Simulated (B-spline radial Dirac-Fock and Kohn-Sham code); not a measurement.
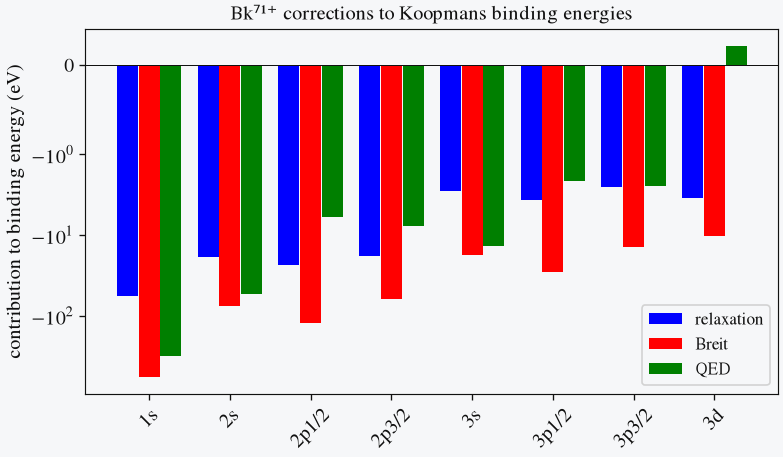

Bars give the relaxation, Breit and QED contributions (eV) to the binding energies of the deepest subshells, counted from the Koopmans value, on an axis that is logarithmic beyond ±1 eV. System: berkelium in charge state +71 (Bk⁷¹⁺) ([Ar] 3d8). The calculation used Dirac–Fock ΔSCF (average of configuration, Fermi nucleus, Breit and QED terms, no correlation) (a B-spline radial code). Open shells are averaged over j.

> How does the QED term of 2p1/2 compare with that of 1s?

−6.0 eV against −310 eV; the QED terms are weighted to the region near the nucleus, where s electrons have the most density.

> For which subshell is the relaxation energy largest in size?

1s, −57.1 eV.
